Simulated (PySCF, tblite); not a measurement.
# C5H8: protonation, NMR shifts, electronic excitations, part 2 of 4

tblite 0.8.0 and PySCF 2.14.0. Atoms count from 0. The steps go on from the part before.

## 8. Harmonic vibrations with GFN2-xTB

Job settings and geometry (Å):

```
{"job": {"kind": "ir", "xc": "GFN2-xTB", "basis": "xTB"}, "charge": 1, "multiplicity": 1}
C      2.076796    -0.222371    -0.278455
C      1.037501     0.546086     0.105407
C     -0.333402     0.177674     0.005229
C     -1.327528     1.047412     0.612164
C     -0.781599    -1.026869    -0.678728
H      1.959089    -1.208568    -0.700451
H      3.091455     0.118928    -0.146456
H      1.242335     1.508667     0.558762
H     -0.941095     1.614539     1.458480
H     -2.246555     0.522146     0.869546
H     -1.811834    -0.937933    -1.021470
H     -0.783292    -1.844721     0.054043
H     -0.131922    -1.338828    -1.492776
H     -1.611577     1.795552    -0.141611
```

What it wrote:

```text
mode    cm-1     km/mol
  1      62.2      3.30
  2      95.6      3.53
  3     163.8     11.56
  4     291.2      0.36
  5     364.9      9.10
  6     407.7      0.19
  7     504.5      2.23
  8     582.6      1.26
  9     777.0      3.61
 10     840.5      0.53
 11     941.9      2.91
 12     961.7     57.47
 13     975.2     11.74
 14     990.5     51.32
 15     991.5     15.61
 16    1039.8     12.16
 17    1248.5    111.29
 18    1308.9    261.39
 19    1318.1    180.40
 20    1321.4      3.95
 21    1332.3     19.08
 22    1352.1     66.21
 23    1363.0     17.13
 24    1408.9     84.17
 25    1445.3     43.79
 26    1455.5     45.94
 27    1584.0    195.36
 28    2903.3     44.37
 29    2918.3     33.71
 30    3022.6     26.13
 31    3031.7     10.74
 32    3037.8      2.26
 33    3053.8      2.31
 34    3059.8      0.16
 35    3093.8     15.83
 36    3126.4      7.86
ZPE 313.279  H(298)-E 334.029  G(298)-E 235.065 kJ/mol  S 331.93 J/(mol K)
```

Which atoms move in the most intense modes:

| cm⁻¹ | km/mol | atoms |
| --- | --- | --- |
| 962 | 57.5 | C2 24 %, H11 16 %, H13 11 % |
| 990 | 51.3 | H7 18 %, H5 17 %, H9 13 % |
| 1248 | 111.3 | H7 41 %, C2 26 % |
| 1309 | 261.4 | H13 20 %, H8 19 %, H9 18 % |
| 1318 | 180.4 | H9 15 %, H10 14 %, H13 11 %, H11 10 % |
| 1352 | 66.2 | H13 18 %, H6 14 %, H8 14 %, H11 12 % |
| 1409 | 84.2 | C2 27 %, H6 16 %, C1 13 %, H10 10 % |
| 1584 | 195.4 | C1 50 %, C0 37 % |

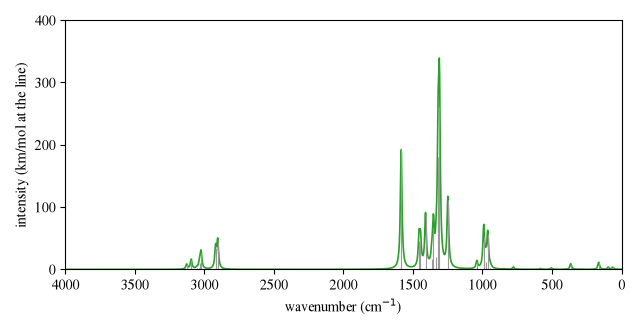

The infrared spectrum from these modes, unscaled. Lines are broadened to a width of 14 cm⁻¹ (Lorentzian).

## 9. Geometry optimisation at PBE0-D3(BJ)/def2-SVP

This step treats C5H9+, `[CH2+]C=C(C)C`.

The job, as its differences from that of step 8:

```diff
@@ -1,2 +1,2 @@
-{"job": {"kind": "ir", "xc": "GFN2-xTB", "basis": "xTB"}, "charge": 1, "multiplicity": 1}
+{"job": {"xc": "PBE0", "basis": "def2-SVP", "d3": "d3bj", "grid": 1, "kind": "geom"}, "charge": 1, "multiplicity": 1}
 C      2.076796    -0.222371    -0.278455
```

What it wrote:

```text
step   0  E = -195.25954632  max force = 0.010653
step   1  E = -195.26145890  max force = 0.001320
step   2  E = -195.26171586  max force = 0.000914
step   3  E = -195.26189198  max force = 0.000677
step   4  E = -195.26191078  max force = 0.000170
step   5  E = -195.26191362  max force = 0.000122
optimisation converged
```

Wall time 26 s (1 thread of Arm Neoverse V1, shared host); peak memory 0.67 GiB.

Along the way:

| step | energy from step 0 (eV) | largest force component (eV/Å) |
| --- | --- | --- |
| 0 | 0.0000 | 0.5478 |
| 1 | -0.0520 | 0.0679 |
| 2 | -0.0590 | 0.0470 |
| 3 | -0.0638 | 0.0348 |
| 4 | -0.0643 | 0.0087 |
| 5 | -0.0644 | 0.0063 |

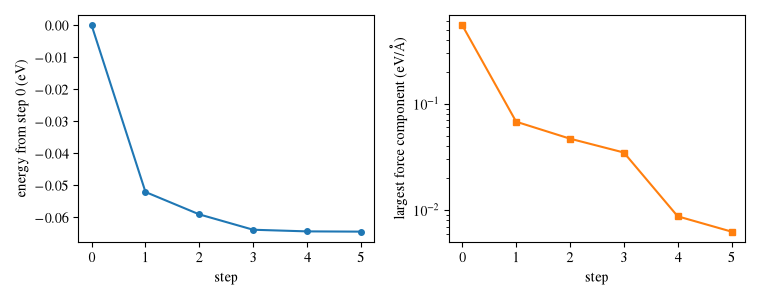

Energy and force, step by step.

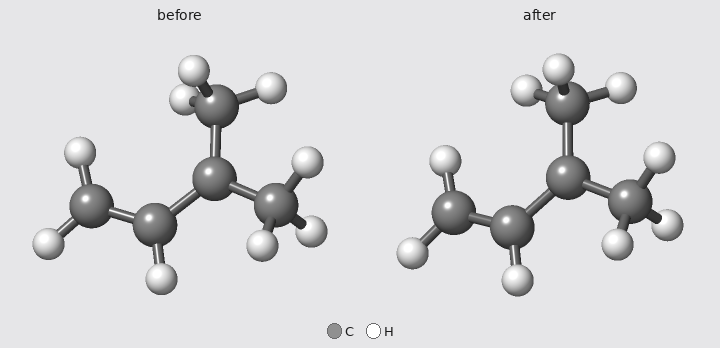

The geometry before (left) and after (right).

Distances of close pairs at the start and the end, largest changes first:

| bond | before (Å) | after (Å) | change (Å) |
| --- | --- | --- | --- |
| C0–H6 | 1.079 | 1.095 | +0.016 |
| C0–H5 | 1.079 | 1.094 | +0.015 |
| C3–H13 | 1.099 | 1.113 | +0.014 |
| C4–H10 | 1.089 | 1.103 | +0.013 |
| C2–C3 | 1.454 | 1.466 | +0.013 |
| C4–H11 | 1.098 | 1.109 | +0.011 |
| C1–H7 | 1.084 | 1.094 | +0.010 |
| C2–C4 | 1.456 | 1.466 | +0.010 |

The next job starts from the end point, and lists it.

| at the end point | value |
| --- | --- |
| point group (found at 0.08 Å tolerance) | C1 |
| rotational constants (GHz, main isotopes) | 8.240, 3.933, 2.752 |

## 10. Harmonic vibrations (C5H9+, [CH2+]C=C(C)C): PBE0-D3(BJ)/def2-SVP

Job settings and geometry (Å):

```
{"job": {"xc": "PBE0", "basis": "def2-SVP", "d3": "d3bj", "grid": 2, "kind": "hessian"}, "charge": 1, "multiplicity": 1}
C      2.062163    -0.045744    -0.530027
C      1.035229     0.601333     0.080051
C     -0.311849     0.139072     0.062685
C     -1.337989     0.973199     0.696229
C     -0.737206    -1.119169    -0.558202
H      1.929951    -0.976974    -1.088088
H      3.079137     0.356276    -0.481249
H      1.237520     1.532520     0.617432
H     -0.947392     1.590138     1.517377
H     -2.232034     0.409860     0.996038
H     -1.689340    -0.978473    -1.096036
H     -0.988722    -1.810103     0.272319
H      0.000634    -1.606136    -1.203200
H     -1.667919     1.685183    -0.093024
```

What it wrote:

```text
coarse grid: 11016 points
cycle   1  E = -195.2077838536  dE =  5.896e-01  |g| = 3.127e-01  |ddm| = 3.635e+00
cycle   2  E = -195.1978322334  dE =  9.952e-03  |g| = 3.798e-01  |ddm| = 7.272e-01
cycle   3  E = -195.2313048368  dE = -3.347e-02  |g| = 7.341e-02  |ddm| = 3.475e-01
cycle   4  E = -195.2325385103  dE = -1.234e-03  |g| = 3.448e-02  |ddm| = 1.007e-01
cycle   5  E = -195.2328782913  dE = -3.398e-04  |g| = 5.952e-03  |ddm| = 3.619e-02
cycle   6  E = -195.2328873172  dE = -9.026e-06  |g| = 1.232e-03  |ddm| = 6.296e-03
final grid: 104392 points
cycle   7  E = -195.2619148180  dE = -2.413e-05  |g| = 5.926e-03  |ddm| = 2.821e-02
cycle   8  E = -195.2619151891  dE = -3.711e-07  |g| = 5.884e-03  |ddm| = 1.187e-02
cycle   9  E = -195.2619246503  dE = -9.461e-06  |g| = 7.227e-04  |ddm| = 6.264e-03
cycle  10  E = -195.2619247842  dE = -1.340e-07  |g| = 1.815e-04  |ddm| = 7.984e-04
cycle  11  E = -195.2619247928  dE = -8.542e-09  |g| = 6.346e-05  |ddm| = 2.192e-04
cycle  12  E = -195.2619247939  dE = -1.090e-09  |g| = 1.145e-05  |ddm| = 7.354e-05
cycle  13  E = -195.2619247939  dE = -3.143e-11  |g| = 1.281e-06  |ddm| = 1.507e-05
converged SCF energy = -195.2619247939

mode    cm-1
  1     102.8
  2     115.5
  3     173.9
  4     316.9
  5     407.8
  6     417.6
  7     525.5
  8     592.6
  9     784.3
 10     838.2
 11     957.5
 12     993.5
 13    1008.6
 14    1034.6
 15    1065.4
 16    1092.7
 17    1276.0
 18    1318.8
 19    1323.0
 20    1333.2
 21    1358.9
 22    1390.3
 23    1405.7
 24    1458.8
 25    1482.9
 26    1514.8
 27    1662.6
 28    2999.1
 29    3029.2
 30    3115.8
 31    3127.0
 32    3182.3
 33    3202.9
 34    3213.4
 35    3222.8
 36    3293.0
ZPE 325.012  H(298)-E 345.011  G(298)-E 247.455 kJ/mol  S 327.21 J/(mol K)
```

Run time: 3.5 min. Hardware: 1 thread of Arm Neoverse V1, shared host; peak memory 1.8 GiB.

Zero-point energy 325.01 kJ/mol (xTB gave 313.28).

## 11. Single point (C5H9+, [CH2+]C=C(C)C): wB97X-D3(BJ)/def2-TZVP

Geometry: PBE0-D3(BJ)/def2-SVP.

The job, as its differences from that of step 10:

```diff
@@ -1,2 +1,2 @@
-{"job": {"xc": "PBE0", "basis": "def2-SVP", "d3": "d3bj", "grid": 2, "kind": "hessian"}, "charge": 1, "multiplicity": 1}
+{"job": {"kind": "sp", "xc": "wB97X", "basis": "def2-TZVP", "d3": "d3bj", "grid": 2}, "charge": 1, "multiplicity": 1}
 C      2.062163    -0.045744    -0.530027
```

What it wrote:

```text
coarse grid: 11016 points
cycle   1  E = -195.7915325331  dE =  8.974e-01  |g| = 3.558e-01  |ddm| = 2.550e+00
cycle   2  E = -195.8163185216  dE = -2.479e-02  |g| = 2.576e-01  |ddm| = 6.194e-01
cycle   3  E = -195.8314579883  dE = -1.514e-02  |g| = 5.028e-02  |ddm| = 1.933e-01
cycle   4  E = -195.8320616617  dE = -6.037e-04  |g| = 2.467e-02  |ddm| = 9.463e-02
cycle   5  E = -195.8322123158  dE = -1.507e-04  |g| = 2.940e-03  |ddm| = 2.494e-02
cycle   6  E = -195.8322167945  dE = -4.479e-06  |g| = 1.621e-03  |ddm| = 7.130e-03
final grid: 104392 points
cycle   7  E = -195.8150201783  dE = -4.504e-05  |g| = 2.892e-03  |ddm| = 4.918e-02
cycle   8  E = -195.8150216828  dE = -1.505e-06  |g| = 1.711e-03  |ddm| = 4.464e-03
cycle   9  E = -195.8150223318  dE = -6.490e-07  |g| = 2.744e-04  |ddm| = 1.242e-03
cycle  10  E = -195.8150223518  dE = -1.994e-08  |g| = 1.915e-04  |ddm| = 3.977e-04
cycle  11  E = -195.8150223607  dE = -8.901e-09  |g| = 2.515e-05  |ddm| = 1.338e-04
converged SCF energy = -195.8150223607
```

Wall time 9.3 s (1 thread of Arm Neoverse V1, shared host); peak memory 0.68 GiB.

## 12. Single point (C₅H₈): wB97X-D3(BJ)/def2-TZVP in benzonitrile

Geometry: PBE0-D3(BJ)/def2-SVP.

Job settings and geometry (Å):

```
{"job": {"kind": "sp", "xc": "wB97X", "basis": "def2-TZVP", "d3": "d3bj", "grid": 2, "solvent": "benzonitrile"}, "charge": 0, "multiplicity": 1}
C      1.979924    -0.107608    -0.277175
C      0.967466     0.561390     0.290792
C     -0.453089     0.215284     0.192445
C     -1.367653     0.978114     0.816860
C     -0.843168    -0.990841    -0.608993
H      1.818343    -1.002742    -0.883823
H      3.014085     0.221687    -0.151521
H      1.193353     1.452060     0.888381
H     -1.069950     1.854581     1.399449
H     -2.435462     0.750079     0.764909
H     -1.931765    -1.136099    -0.607014
H     -0.373123    -1.902651    -0.205851
H     -0.510148    -0.894952    -1.655265
```

What it wrote:

```text
final grid: 99016 points
cycle   1  E = -195.4863714244  dE = -2.664e-04  |g| = 9.598e-03  |ddm| = 1.314e-01
cycle   2  E = -195.4864005911  dE = -2.917e-05  |g| = 6.057e-03  |ddm| = 3.849e-02
cycle   3  E = -195.4864104725  dE = -9.881e-06  |g| = 1.602e-03  |ddm| = 7.795e-03
cycle   4  E = -195.4864117088  dE = -1.236e-06  |g| = 8.683e-04  |ddm| = 6.735e-03
cycle   5  E = -195.4864119411  dE = -2.323e-07  |g| = 6.188e-05  |ddm| = 2.167e-03
cycle   6  E = -195.4864119448  dE = -3.691e-09  |g| = 3.041e-05  |ddm| = 2.691e-04
converged SCF energy = -195.4864119448
```

Run time: 8 s. Hardware: 1 thread of Arm Neoverse V1, shared host; peak memory 0.8 GiB.

## 13. Single point (C5H9+, [CH2+]C=C(C)C): wB97X-D3(BJ)/def2-TZVP in benzonitrile

Geometry: PBE0-D3(BJ)/def2-SVP.

Job settings and geometry (Å):

```
{"job": {"kind": "sp", "xc": "wB97X", "basis": "def2-TZVP", "d3": "d3bj", "grid": 2, "solvent": "benzonitrile"}, "charge": 1, "multiplicity": 1}
C      2.062163    -0.045744    -0.530027
C      1.035229     0.601333     0.080051
C     -0.311849     0.139072     0.062685
C     -1.337989     0.973199     0.696229
C     -0.737206    -1.119169    -0.558202
H      1.929951    -0.976974    -1.088088
H      3.079137     0.356276    -0.481249
H      1.237520     1.532520     0.617432
H     -0.947392     1.590138     1.517377
H     -2.232034     0.409860     0.996038
H     -1.689340    -0.978473    -1.096036
H     -0.988722    -1.810103     0.272319
H      0.000634    -1.606136    -1.203200
H     -1.667919     1.685183    -0.093024
```

What it wrote:

```text
final grid: 104392 points
cycle   1  E = -195.9019479842  dE = -3.044e-04  |g| = 1.289e-02  |ddm| = 1.899e-01
cycle   2  E = -195.9019681478  dE = -2.016e-05  |g| = 1.037e-02  |ddm| = 4.849e-02
cycle   3  E = -195.9019952604  dE = -2.711e-05  |g| = 1.447e-03  |ddm| = 8.264e-03
cycle   4  E = -195.9019960238  dE = -7.634e-07  |g| = 4.699e-04  |ddm| = 6.844e-03
cycle   5  E = -195.9019961122  dE = -8.841e-08  |g| = 1.449e-04  |ddm| = 1.584e-03
cycle   6  E = -195.9019961229  dE = -1.068e-08  |g| = 5.800e-05  |ddm| = 2.445e-04
cycle   7  E = -195.9019961255  dE = -2.637e-09  |g| = 2.488e-05  |ddm| = 1.313e-04
converged SCF energy = -195.9019961255
```

Wall time 9.7 s (1 thread of Arm Neoverse V1, shared host); peak memory 0.79 GiB.

## 14. Geometry optimisation with GFN2-xTB

This step treats C5H9+, `C=C(C)[CH+]C`.

Job settings and geometry (Å):

```
{"job": {"kind": "relax", "xc": "GFN2-xTB", "basis": "xTB"}, "charge": 1, "multiplicity": 1}
C      1.996200    -0.113700    -0.282500
C      0.956700     0.570000     0.267800
C     -0.435600     0.207700     0.195600
C     -1.370100     0.992700     0.796300
C     -0.846400    -0.994700    -0.597700
H      1.807300    -1.004500    -0.892600
H      3.014500     0.227500    -0.162500
H      1.204800     1.461100     0.893400
H     -1.060900     1.847700     1.398200
H     -2.444800     0.747400     0.770200
H     -1.938700    -1.140100    -0.613900
H     -0.381600    -1.909400    -0.206000
H     -0.521300    -0.892600    -1.638700
H      1.891300     0.429500    -1.193700
```

What it wrote:

```text
step      E/eV     max force
  0    -401.29885    3.693
  1    -401.57960    2.070
  2    -401.80617    1.694
  3    -402.01711    1.288
  4    -402.06568    0.799
  5    -402.11469    0.607
  6    -402.12218    0.395
  7    -402.13114    0.339
  8    -402.13837    0.319
  9    -402.14535    0.303
 10    -402.15103    0.296
 11    -402.15692    0.215
 12    -402.16052    0.168
 13    -402.16202    0.079
 14    -402.16268    0.056
 15    -402.16316    0.061
 16    -402.16349    0.052
 17    -402.16377    0.066
 18    -402.16413    0.077
 19    -402.16468    0.085
 20    -402.16541    0.104
 21    -402.16618    0.074
 22    -402.16692    0.077
 23    -402.16770    0.076
 24    -402.16849    0.102
 25    -402.16916    0.085
 26    -402.16963    0.065
 27    -402.17006    0.065
 28    -402.17065    0.092
 29    -402.17149    0.129
 30    -402.17243    0.110
 31    -402.17323    0.087
 32    -402.17384    0.082
 33    -402.17440    0.079
 34    -402.17492    0.086
 35    -402.17529    0.049
 36    -402.17552    0.034
 37    -402.17569    0.033
 38    -402.17584    0.043
 39    -402.17596    0.029
 40    -402.17604    0.022
 41    -402.17613    0.032
 42    -402.17626    0.041
 43    -402.17643    0.044
 44    -402.17659    0.032
 45    -402.17672    0.031
 46    -402.17685    0.039
 47    -402.17697    0.044
 48    -402.17707    0.030
 49    -402.17713    0.016
 50    -402.17717    0.016
 51    -402.17721    0.022
 52    -402.17727    0.025
 53    -402.17736    0.025
 54    -402.17747    0.027
 55    -402.17762    0.050
 56    -402.17784    0.068
 57    -402.17812    0.062
 58    -402.17841    0.045
 59    -402.17867    0.059
 60    -402.17897    0.068
 61    -402.17941    0.074
 62    -402.18005    0.070
 63    -402.18081    0.085
 64    -402.18116    0.099
 65    -402.18086    0.307
 66    -402.18242    0.072
 67    -402.18285    0.065
 68    -402.18254    0.199
 69    -402.18379    0.028
 70    -402.18402    0.025
 71    -402.18419    0.058
 72    -402.18430    0.024
 73    -402.18440    0.020
 74    -402.18454    0.016
 75    -402.18460    0.016
 76    -402.18463    0.017
 77    -402.18467    0.017
 78    -402.18470    0.014
 79    -402.18474    0.016
 80    -402.18478    0.014
 81    -402.18481    0.015
 82    -402.18485    0.021
 83    -402.18488    0.019
 84    -402.18491    0.019
 85    -402.18494    0.013
 86    -402.18496    0.016
 87    -402.18499    0.016
 88    -402.18504    0.017
 89    -402.18511    0.018
 90    -402.18517    0.017
 91    -402.18521    0.018
 92    -402.18524    0.016
 93    -402.18529    0.019
 94    -402.18536    0.018
 95    -402.18542    0.015
 96    -402.18546    0.016
 97    -402.18549    0.018
 98    -402.18553    0.020
 99    -402.18559    0.021
100    -402.18566    0.026
101    -402.18572    0.018
102    -402.18575    0.014
103    -402.18577    0.016
104    -402.18580    0.021
105    -402.18584    0.027
106    -402.18589    0.029
107    -402.18593    0.018
108    -402.18596    0.011
109    -402.18598    0.010
```

Relaxation path: (not every step is listed)

| step | energy from step 0 (eV) | largest force (eV/Å) |
| --- | --- | --- |
| 0 | 0.0000 | 3.6933 |
| 1 | -0.2808 | 2.0704 |
| 2 | -0.5073 | 1.6943 |
| 3 | -0.7183 | 1.2882 |
| 4 | -0.7668 | 0.7993 |
| 5 | -0.8158 | 0.6071 |
| 6 | -0.8233 | 0.3955 |
| 7 | -0.8323 | 0.3389 |
| 8 | -0.8395 | 0.3193 |
| 17 | -0.8649 | 0.0661 |
| 26 | -0.8708 | 0.0652 |
| 35 | -0.8764 | 0.0487 |
| 44 | -0.8777 | 0.0320 |
| 53 | -0.8785 | 0.0248 |
| 62 | -0.8812 | 0.0700 |
| 71 | -0.8853 | 0.0579 |
| 80 | -0.8859 | 0.0138 |
| 89 | -0.8863 | 0.0184 |
| 98 | -0.8867 | 0.0203 |
| 104 | -0.8869 | 0.0206 |
| 105 | -0.8870 | 0.0275 |
| 106 | -0.8870 | 0.0287 |
| 107 | -0.8871 | 0.0183 |
| 108 | -0.8871 | 0.0115 |
| 109 | -0.8871 | 0.0099 |

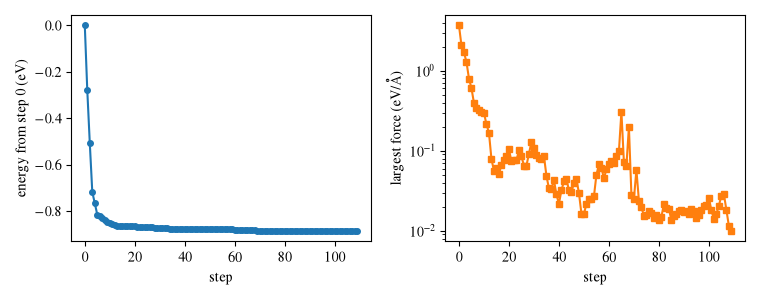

Energy and largest force along the relaxation.

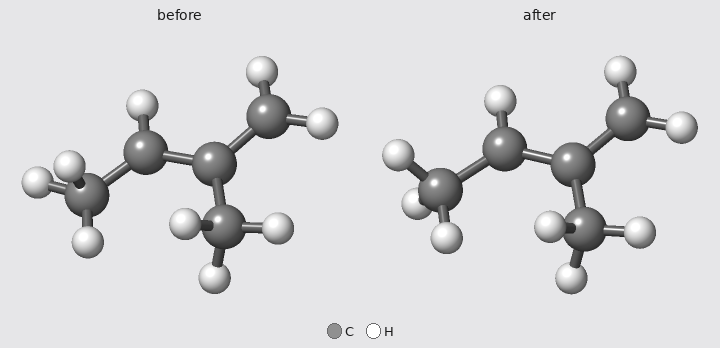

Before and after, at one scale.

Close pairs (by a distance rule), those that changed most:

| bond | before (Å) | after (Å) | change (Å) |
| --- | --- | --- | --- |
| C0–C1 | 1.360 | 1.434 | +0.074 |
| C0–H13 | 1.066 | 1.100 | +0.034 |
| C1–C2 | 1.440 | 1.409 | -0.031 |
| C1–H7 | 1.117 | 1.086 | -0.030 |
| C3–H9 | 1.103 | 1.080 | -0.023 |
| C0–H6 | 1.081 | 1.099 | +0.018 |
| C4–H10 | 1.102 | 1.085 | -0.017 |
| C3–H8 | 1.090 | 1.080 | -0.011 |

The end geometry stands in the next job.

## 15. Harmonic vibrations with GFN2-xTB

Job settings and geometry (Å):

```
{"job": {"kind": "ir", "xc": "GFN2-xTB", "basis": "xTB"}, "charge": 1, "multiplicity": 1}
C      1.978697    -0.005728    -0.517631
C      0.883613     0.641594     0.144793
C     -0.457034     0.207417     0.154707
C     -1.358279     0.963811     0.851495
C     -0.868967    -1.031128    -0.568284
H      1.721525    -0.920042    -1.044061
H      2.784912    -0.187569     0.206571
H      1.113303     1.552479     0.690140
H     -1.070641     1.862593     1.375928
H     -2.401087     0.687295     0.903248
H     -1.934081    -1.206807    -0.455893
H     -0.336692    -1.897092    -0.178528
H     -0.647054    -0.947701    -1.630786
H      2.463171     0.709700    -1.197636
```

What it wrote:

```text
mode    cm-1     km/mol
  1      95.7      7.12
  2     136.3     24.79
  3     166.1      0.40
  4     264.1      1.69
  5     417.4      0.54
  6     429.0      0.10
  7     504.0      3.31
  8     515.7      1.96
  9     745.1     12.04
 10     842.8      6.49
 11     909.7     13.18
 12     935.8      0.60
 13     945.2     37.06
 14     988.2     27.06
 15    1023.1      5.38
 16    1054.4     57.58
 17    1212.3     81.14
 18    1260.4    430.01
 19    1270.7      9.67
 20    1329.2     35.79
 21    1351.9     12.57
 22    1384.3     38.98
 23    1398.5     32.32
 24    1452.3     18.29
 25    1456.7     15.52
 26    1489.4    150.06
 27    1541.3    179.90
 28    2877.2     43.67
 29    2934.0     89.76
 30    3022.5      2.90
 31    3031.3      0.29
 32    3039.9      0.01
 33    3074.8      4.22
 34    3079.0     32.04
 35    3082.7      0.21
 36    3116.4      6.07
ZPE 313.287  H(298)-E 333.728  G(298)-E 235.505 kJ/mol  S 329.44 J/(mol K)
```

The strongest bands and the atoms that carry them (share of the mass-weighted mode):

| cm⁻¹ | km/mol | atoms |
| --- | --- | --- |
| 1054 | 57.6 | H10 26 %, C4 15 %, C1 11 % |
| 1212 | 81.1 | C1 27 %, C0 23 %, H5 21 %, H7 21 % |
| 1260 | 430.0 | H6 43 %, H13 43 % |
| 1384 | 39.0 | H5 17 %, C2 15 %, H11 14 %, H12 14 % |
| 1489 | 150.1 | C1 38 %, C2 17 %, C0 13 %, H5 11 % |
| 1541 | 179.9 | C2 49 %, C3 32 % |
| 2877 | 43.7 | H13 52 %, H6 40 % |
| 2934 | 89.8 | H6 53 %, H13 41 % |

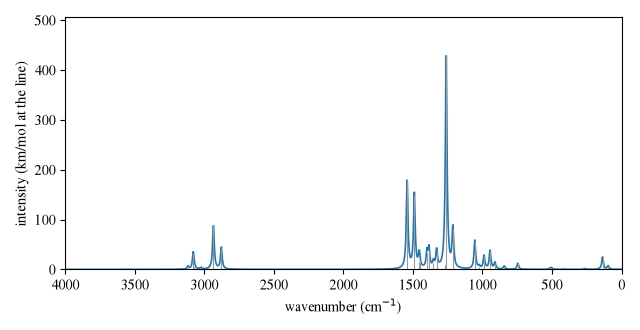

The infrared spectrum from these modes, unscaled. Lines are broadened to a width of 14 cm⁻¹ (Lorentzian).

(Continued in part 3 of 4.)
